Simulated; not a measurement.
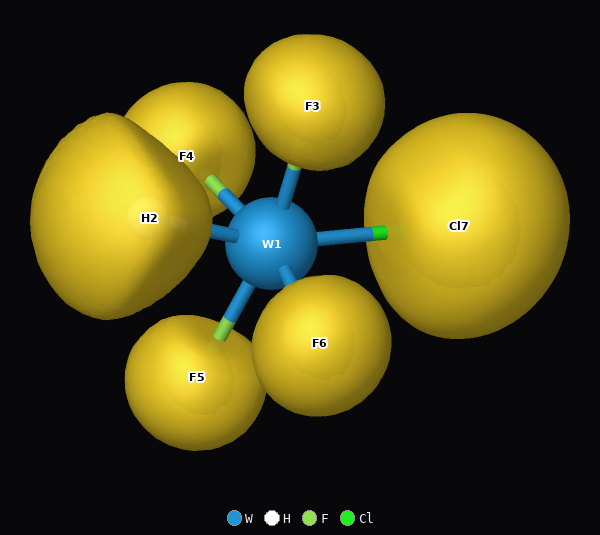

*ClF₄HW. Isosurface of the electron localisation function at 0.75 (yellow), seen at an oblique angle. Core shells and regions of very low density are left out.*

Core potentials replace the inner electrons of W.

Computed with RKS PBE0/def2-SVP.

```xyz
7

W     0.0489    0.0000    0.0035
H     0.2994    0.0000    1.6953
F     1.8947    0.0000    0.1789
F    -0.0397    1.8222    0.2074
F    -1.7706    0.0000    0.2678
F    -0.0397   -1.8222    0.2074
Cl    0.4165    0.0000   -2.2907
```

What do the ELF domains correspond to?

Answer. The ELF exceeds this value in one region around a hydrogen nucleus, one region wrapped around Cl (its valence shell) and four regions wrapped around F (the valence shell of each).

Values along some short contacts:
W–F (1.84 Å): the ELF peaks at about 0.85 in the valence shell of F, 0.5 Å from its nucleus, and drops to about 0.20 between the two atoms. W–Cl (2.32 Å): the ELF peaks at about 0.85 in the valence shell of Cl, 0.8 Å from its nucleus, and is about 0.35 at the midpoint.

Timing: a run of the PBE0/def2-SVP relaxation behind this (7 atoms in its input) took 25 s of wall time on 2 threads of Arm Neoverse V1, with a peak memory of 0.27 GiB. The host was shared, so the time is rough. The program was a development build.
